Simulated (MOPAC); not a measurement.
## Run report: C$_{3}$H$_{8}$N$_{2}$Si, geometry relaxation

- system: C$_{3}$H$_{8}$N$_{2}$Si
- method: MNDO, closed shell, COSMO solvent benzene (MOPAC 23.2.5)

The geometry: force field.

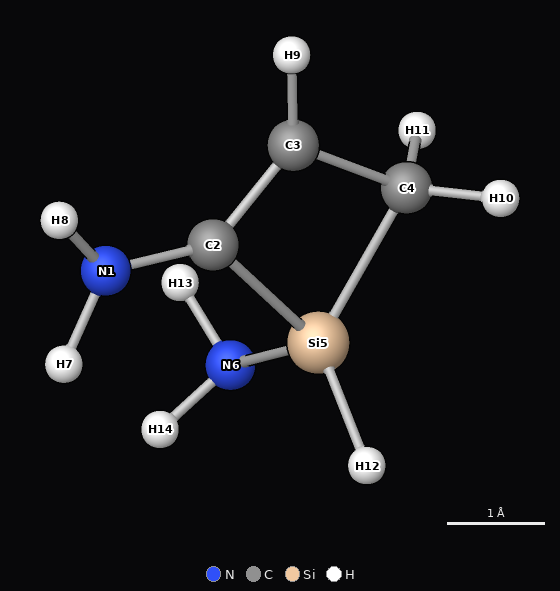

*The structure as given in the input (ball-and-stick view, seen at a tilt; atoms are numbered from 1 in the order of the input).*

Bond lengths as drawn: C–C 1.33 to 1.52 Å, C–H 1.06 to 1.16 Å, C–N 1.28 Å, C–Si 1.89 to 1.93 Å, H–N 1.01 to 1.07 Å, H–Si 1.51 Å and N–Si 1.70 Å.

Input file (job.py)
```python
from ase.calculators.mopac import MOPAC
from ase.optimize import BFGS
from ase import Atoms

molecule = Atoms(
    ['N', 'C', 'C', 'C', 'Si', 'N', 'H', 'H', 'H', 'H', 'H', 'H', 'H', 'H'],
    positions=[
        [0.423000, 0.410100, -1.946800],
        [0.473300, -0.011500, -0.741400],
        [1.041500, -1.038000, -0.110000],
        [0.707100, -0.844900, 1.363000],
        [-0.333500, 0.651500, 0.878100],
        [-2.012400, 0.548900, 0.665100],
        [-0.039300, 1.344400, -2.186700],
        [0.948200, 0.087500, -2.741000],
        [1.712900, -1.813400, -0.468700],
        [1.447600, -0.662400, 2.099200],
        [0.016500, -1.670300, 1.797000],
        [0.149800, 2.033500, 1.237300],
        [-2.232600, -0.322300, 0.169700],
        [-2.315100, 1.257700, 0.013900],
    ],
)
pm = MOPAC(label="job", method="MNDO", task="1SCF GRADIENTS EPS=2.27 AUX(PRECISION=6) THREADS=1", charge=0)
molecule.calc = pm
opt = BFGS(molecule, trajectory="opt.traj")
done = opt.run(fmax=0.05, steps=80)
print("converged:", done)
epot = molecule.get_potential_energy()
print("E =", round(epot, 6), "eV")
print("forces (eV/A):")
for sym, f in zip(molecule.get_chemical_symbols(), molecule.get_forces()):
    print(f"{sym:2s} {f[0]:10.5f} {f[1]:10.5f} {f[2]:10.5f}")
homo, lumo = pm.get_homo_lumo_levels()
print(f"HOMO {homo:.3f} eV, LUMO {lumo:.3f} eV, gap {lumo - homo:.3f} eV")
print("final positions (A):")
for atom in molecule:
    print(f"{atom.symbol:2s} {atom.x:11.6f} {atom.y:11.6f} {atom.z:11.6f}")
```

Hardware: 1 thread of Arm Neoverse N1, 60 GiB of memory available, shared host.

Command:
```bash
export ASE_MOPAC_COMMAND="mopac PREFIX.mop > /dev/null 2>&1"
python job.py
```

Output
```
Step          Energy          fmax
BFGS:    0         1.128841        8.852483
BFGS:    1         0.654224        7.118971
BFGS:    2         0.191923        1.996513
BFGS:    3         0.097788        1.399023
BFGS:    4         0.018129        1.396697
BFGS:    5        -0.096430        0.901673
BFGS:    6        -0.141079        0.673432
BFGS:    7        -0.187442        0.546569
BFGS:    8        -0.210180        0.484503
BFGS:    9        -0.231860        0.346024
BFGS:   10        -0.243543        0.240506
BFGS:   11        -0.258209        0.255611
BFGS:   12        -0.270303        0.296903
BFGS:   13        -0.283129        0.283217
BFGS:   14        -0.295294        0.261833
BFGS:   15        -0.309958        0.327308
BFGS:   16        -0.327116        0.386093
BFGS:   17        -0.341498        0.334919
BFGS:   18        -0.354399        0.337649
BFGS:   19        -0.365964        0.248922
BFGS:   20        -0.376002        0.276402
BFGS:   21        -0.381956        0.201194
BFGS:   22        -0.385362        0.152120
BFGS:   23        -0.387332        0.130692
BFGS:   24        -0.389989        0.141421
BFGS:   25        -0.392552        0.148545
BFGS:   26        -0.394766        0.139057
BFGS:   27        -0.398335        0.124502
BFGS:   28        -0.400500        0.150773
BFGS:   29        -0.403020        0.179932
BFGS:   30        -0.405164        0.139370
BFGS:   31        -0.407374        0.084433
BFGS:   32        -0.408513        0.078273
BFGS:   33        -0.409933        0.080079
BFGS:   34        -0.409485        0.064659
BFGS:   35        -0.409803        0.047786
converged: True
E = -0.409803 eV
forces (eV/A):
N     0.00514    0.00716   -0.01377
C    -0.03406   -0.00354   -0.00641
C     0.02986    0.02849   -0.00418
C    -0.01473    0.00161   -0.02338
Si    0.01874    0.01164    0.01509
N     0.01270    0.00248   -0.00830
H     0.00995   -0.00946    0.01121
H     0.00037   -0.01240   -0.01071
H    -0.00386    0.00621    0.01551
H    -0.02406   -0.02958   -0.02880
H    -0.01219    0.02487    0.03317
H    -0.00472    0.00487    0.01529
H     0.00722    0.00148   -0.01100
H     0.00964   -0.03383    0.01627
HOMO -8.784 eV, LUMO 1.073 eV, gap 9.857 eV
final positions (A):
N     0.455445    0.337687   -2.181656
C     0.477441    0.061820   -0.808298
C     1.071179   -0.964184   -0.133815
C     0.591101   -0.809102    1.295932
Si   -0.346701    0.650279    0.691255
N    -2.052502    0.539092    0.760828
H     0.446222    1.335657   -2.331943
H     1.278272   -0.010503   -2.650713
H     1.737509   -1.744724   -0.472139
H     1.410079   -0.621586    2.013839
H     0.041264   -1.694385    1.658833
H     0.022202    1.902162    1.132641
H    -2.528778   -0.311719    0.586696
H    -2.615732    1.300306    0.467240
```

Trajectory as extended XYZ (Å, eV, eV/Å), 8 of the 36 frames kept, from step=0 to step=35
```
14
Properties=species:S:1:pos:R:3:forces:R:3 step=0 energy=1.12884
N     0.4230    0.4101   -1.9468   -1.5141   4.3479  -7.5610
C     0.4733   -0.0115   -0.7414   -1.2976   0.7977   5.9095
C     1.0415   -1.0380   -0.1100    1.6016  -1.5362   2.0754
C     0.7071   -0.8449    1.3630   -3.8892  -0.6577  -0.5055
Si   -0.3335    0.6515    0.8781    3.8944   0.7039  -1.0627
N    -2.0124    0.5489    0.6651   -1.1798  -0.8193  -1.4485
H    -0.0393    1.3444   -2.1867    1.1963  -2.3394   0.8608
H     0.9482    0.0875   -2.7410    0.0562  -0.2144   0.5651
H     1.7129   -1.8134   -0.4687   -0.2713   0.0865   0.0897
H     1.4476   -0.6624    2.0992    1.5167   0.0354   0.6110
H     0.0165   -1.6703    1.7970    1.2738   0.9088  -0.7303
H     0.1498    2.0335    1.2373   -0.8918  -2.0068  -0.3018
H    -2.2326   -0.3223    0.1697   -0.2443   0.7021   0.9119
H    -2.3151    1.2577    0.0139   -0.2510  -0.0085   0.5863
14
Properties=species:S:1:pos:R:3:forces:R:3 step=5 energy=-0.09643
N     0.3316    0.3984   -2.0262   -0.5579  -0.6160  -0.3496
C     0.5056    0.0728   -0.6995    0.4679  -0.1708  -0.3390
C     1.0653   -1.0031   -0.0623   -0.1312   0.3735  -0.0208
C     0.6187   -0.8200    1.3890    0.3546  -0.3621  -0.2350
Si   -0.2410    0.6748    0.7882   -0.3780  -0.3105   0.3449
N    -1.9567    0.5451    0.6193   -0.3090  -0.0009  -0.2274
H     0.0100    1.3289   -2.1849    0.3952   0.2305  -0.1153
H     0.9840    0.0837   -2.7113    0.3215   0.1449   0.1314
H     1.6814   -1.8004   -0.4440   -0.0095  -0.0896   0.1000
H     1.4766   -0.6823    2.0729   -0.0705   0.0328   0.0272
H     0.0425   -1.6804    1.7822    0.0386   0.1682  -0.1020
H     0.0959    1.9012    1.2318    0.1296   0.5243   0.3017
H    -2.2732   -0.3135    0.2193   -0.1120  -0.0092   0.2618
H    -2.3536    1.2656    0.0541   -0.1392   0.0850   0.2221
14
Properties=species:S:1:pos:R:3:forces:R:3 step=10 energy=-0.24354
N     0.2692    0.3379   -2.0757    0.1403   0.1006  -0.0875
C     0.5108    0.0779   -0.7231   -0.1207  -0.1064   0.0093
C     1.0807   -0.9811   -0.0807    0.0008  -0.1491   0.0929
C     0.6420   -0.8256    1.3694   -0.0684   0.1724   0.0155
Si   -0.2551    0.6725    0.7977   -0.0760   0.0650  -0.2119
N    -1.9723    0.5465    0.6092    0.0518   0.0266   0.1288
H     0.0897    1.3240   -2.2038    0.1199  -0.0542  -0.0518
H     1.0330    0.1041   -2.6885    0.1190  -0.0897   0.1033
H     1.6776   -1.8128   -0.4310   -0.0199   0.1313  -0.0612
H     1.4789   -0.6818    2.0758    0.0108  -0.0017  -0.0682
H     0.0505   -1.6753    1.7598    0.0967   0.0329  -0.1602
H     0.0941    1.9230    1.2721   -0.0845  -0.1716   0.0302
H    -2.3166   -0.3227    0.2597   -0.0906   0.1904   0.1157
H    -2.3955    1.2841    0.0877   -0.0791  -0.1463   0.1450
14
Properties=species:S:1:pos:R:3:forces:R:3 step=15 energy=-0.30996
N     0.3103    0.3173   -2.1217    0.1407  -0.0007   0.0422
C     0.4698    0.0469   -0.7567   -0.0309   0.3243   0.0313
C     1.0713   -0.9787   -0.0950    0.0816   0.0602  -0.1725
C     0.6469   -0.7909    1.3472   -0.0359  -0.1885  -0.0342
Si   -0.2811    0.6763    0.7555   -0.0125  -0.0157   0.1828
N    -1.9976    0.5603    0.6602   -0.1347  -0.0149   0.0309
H     0.1929    1.3126   -2.2443    0.0312   0.0071  -0.0902
H     1.1298    0.0658   -2.6474    0.1053  -0.0907  -0.1524
H     1.6853   -1.7903   -0.4483    0.1097  -0.0717  -0.0351
H     1.4848   -0.6650    2.0544   -0.0148   0.1142  -0.0657
H     0.0754   -1.6629    1.6960   -0.1716  -0.1282   0.2244
H     0.0629    1.8914    1.3099   -0.0046  -0.0109  -0.1764
H    -2.3912   -0.2942    0.3464   -0.0325  -0.2007   0.1211
H    -2.4724    1.2822    0.1725   -0.0310   0.2162   0.0938
14
Properties=species:S:1:pos:R:3:forces:R:3 step=20 energy=-0.37600
N     0.4054    0.3129   -2.1595   -0.0182   0.0507   0.0016
C     0.4621    0.0776   -0.7801    0.1839  -0.2051  -0.0233
C     1.0696   -0.9583   -0.1298   -0.1146  -0.0521   0.1379
C     0.6221   -0.8101    1.3117   -0.0707   0.0216   0.0170
Si   -0.3303    0.6529    0.7431    0.0111  -0.0449  -0.1123
N    -2.0479    0.5659    0.7213    0.0874  -0.0566   0.0105
H     0.3159    1.3013   -2.3298    0.0684   0.0648  -0.0891
H     1.2440    0.0056   -2.6339   -0.0821   0.0711   0.0394
H     1.7128   -1.7546   -0.4809   -0.0258   0.1103  -0.0150
H     1.4713   -0.6205    1.9950   -0.1167  -0.0723   0.0247
H     0.0649   -1.6824    1.6976    0.1133   0.0200  -0.0233
H     0.0298    1.8599    1.2853    0.0434   0.1523  -0.0630
H    -2.4796   -0.2959    0.4822   -0.0934   0.0938   0.0105
H    -2.5531    1.3164    0.3064    0.0141  -0.1536   0.0843
14
Properties=species:S:1:pos:R:3:forces:R:3 step=25 energy=-0.39255
N     0.4318    0.3218   -2.1720   -0.0049   0.0109  -0.0058
C     0.4727    0.0740   -0.7941   -0.1286   0.0615   0.0417
C     1.0578   -0.9641   -0.1306    0.1152   0.0403  -0.0345
C     0.6050   -0.8130    1.3066    0.0069   0.0162  -0.0110
Si   -0.3359    0.6505    0.7232   -0.0053   0.0442   0.0094
N    -2.0493    0.5535    0.7385   -0.0143  -0.0063  -0.0274
H     0.3656    1.3114   -2.3591    0.0549  -0.0365   0.0885
H     1.2676   -0.0041   -2.6334   -0.0026   0.0267  -0.0588
H     1.7220   -1.7367   -0.4882   -0.0076  -0.0750   0.0377
H     1.4466   -0.6192    1.9959   -0.0161  -0.0102   0.0350
H     0.0730   -1.6948    1.6989   -0.0501  -0.0125  -0.0251
H     0.0273    1.8755    1.2499   -0.0122  -0.0415  -0.1283
H    -2.5224   -0.2917    0.5274    0.0613  -0.0533   0.0300
H    -2.5750    1.3077    0.3659    0.0034   0.0355   0.0488
14
Properties=species:S:1:pos:R:3:forces:R:3 step=30 energy=-0.40516
N     0.4485    0.3323   -2.1837   -0.0121  -0.0039   0.0288
C     0.4667    0.0691   -0.8069    0.1297  -0.0495  -0.0127
C     1.0684   -0.9540   -0.1331   -0.0567  -0.0594   0.0198
C     0.5957   -0.8105    1.3006   -0.0012  -0.0010   0.0046
Si   -0.3440    0.6486    0.7033   -0.0078  -0.0205  -0.0323
N    -2.0490    0.5399    0.7456   -0.0186   0.0219   0.0476
H     0.4230    1.3273   -2.3443    0.0022   0.0328   0.0141
H     1.2791   -0.0059   -2.6483   -0.0308  -0.0129   0.0352
H     1.7241   -1.7404   -0.4764    0.0491   0.0049  -0.0053
H     1.4154   -0.6254    2.0176    0.0353   0.0297  -0.0389
H     0.0636   -1.7012    1.6778   -0.0660   0.0382  -0.0631
H     0.0250    1.8914    1.1648   -0.0014   0.0386   0.0056
H    -2.5334   -0.3067    0.5739    0.0292   0.0073  -0.0151
H    -2.5960    1.3064    0.4377   -0.0509  -0.0262   0.0118
14
Properties=species:S:1:pos:R:3:forces:R:3 step=35 energy=-0.40980
N     0.4554    0.3377   -2.1817    0.0051   0.0072  -0.0138
C     0.4774    0.0618   -0.8083   -0.0341  -0.0035  -0.0064
C     1.0712   -0.9642   -0.1338    0.0299   0.0285  -0.0042
C     0.5911   -0.8091    1.2959   -0.0147   0.0016  -0.0234
Si   -0.3467    0.6503    0.6913    0.0187   0.0116   0.0151
N    -2.0525    0.5391    0.7608    0.0127   0.0025  -0.0083
H     0.4462    1.3357   -2.3319    0.0100  -0.0095   0.0112
H     1.2783   -0.0105   -2.6507    0.0004  -0.0124  -0.0107
H     1.7375   -1.7447   -0.4721   -0.0039   0.0062   0.0155
H     1.4101   -0.6216    2.0138   -0.0241  -0.0296  -0.0288
H     0.0413   -1.6944    1.6588   -0.0122   0.0249   0.0332
H     0.0222    1.9022    1.1326   -0.0047   0.0049   0.0153
H    -2.5288   -0.3117    0.5867    0.0072   0.0015  -0.0110
H    -2.6157    1.3003    0.4672    0.0096  -0.0338   0.0163
```

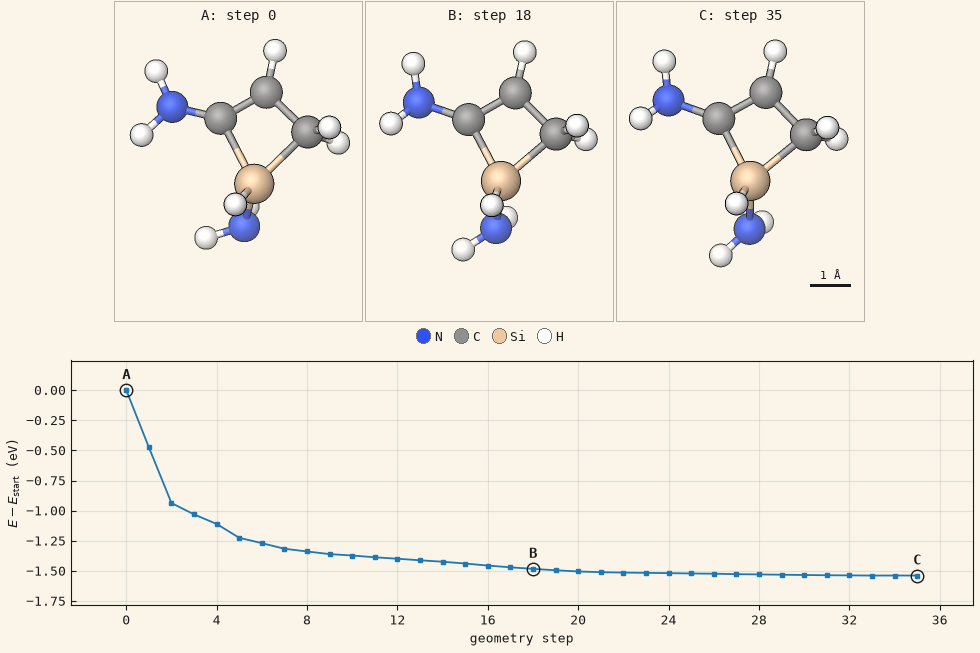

*Frames of the relaxation (ball-and-stick view, seen at a tilt) above the curves, on which the letters mark them (steps are counted from 0).*

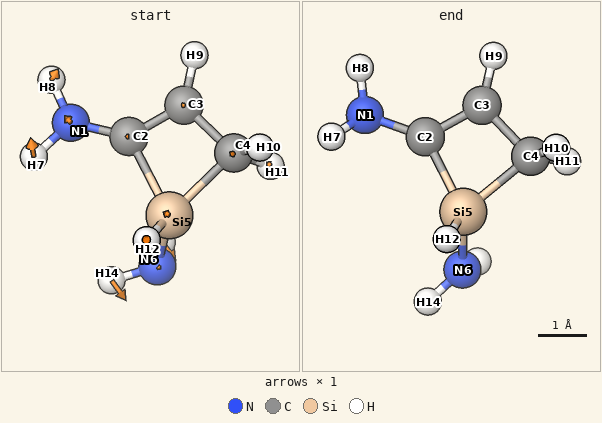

*Before (left) and after (right) the relaxation, at one scale (ball-and-stick view, seen at a tilt). The orange arrows give the displacements, at true length.*

The energy falls by 1.539 eV in 35 geometry steps. The largest force component goes from 7.6 to 0.034 eV/Å. H14 moves most after the best rigid fit: 0.55 Å. Largest moves by element: H 0.55 Å, N 0.25 Å, Si 0.19 Å, C 0.14 Å. Among the contacts that change: Si5–H12 1.507 → 1.378 Å, N1–C2 1.278 → 1.401 Å, C2–Si5 1.927 → 1.809 Å, N1–H7 1.070 → 1.009 Å. Among the angles that change: C2–N1–H8 128.2° → 112.0°, Si5–N6–H13 108.9° → 121.9°, C2–N1–H7 121.1° → 109.9°. (Atoms are counted from 1 in the order of the input.)

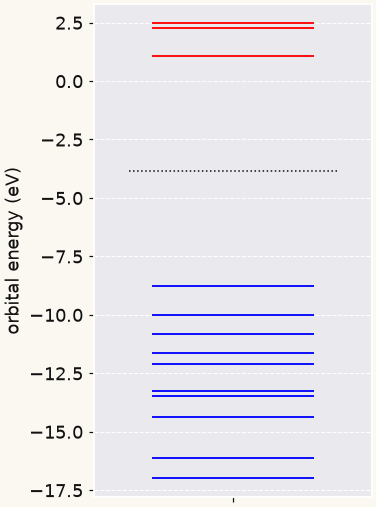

*Orbital energies near the frontier; the dotted line parts filled from empty levels, and levels within 0.02 eV of each other stand side by side.*

Highest filled −8.78 eV, lowest empty 1.07 eV, 9.85 eV apart.

Results in brief

- outcome: converged
- total energy: −36.747136 hartree
- dispersion energy: 0.000000 hartree
- heat of formation: −9.45 kcal/mol
- basis functions: 32
- largest force: 0.048 eV/Å
- HOMO: −8.78 eV
- LUMO: 1.07 eV
- dipole moment: 1.67 D
- wall time: 2.6 s
- peak memory: 0.12 GiB

Remarks

MOPAC's energies along a path are heats of formation.
